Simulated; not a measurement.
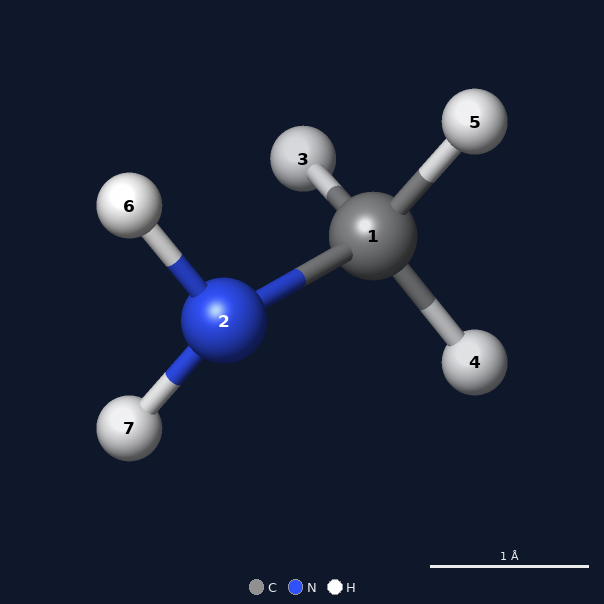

Atoms carry their numbers in the input. The computed structure is the end point of a PBE0-D4/def2-TZVP optimisation. No frequency run is at hand to confirm it as a minimum.

List the bonds and their lengths.

```
 bond  length (Å)
C1–N2       1.453
C1–H3       1.100
C1–H4       1.092
C1–H5       1.092
N2–H6       1.012
N2–H7       1.012
```

Timing: the PBE0-D4/def2-TZVP run behind this (7 atoms in its input) took 6 s of wall time on 2 threads of Arm Neoverse V1. The host was shared, and the program was a development build.
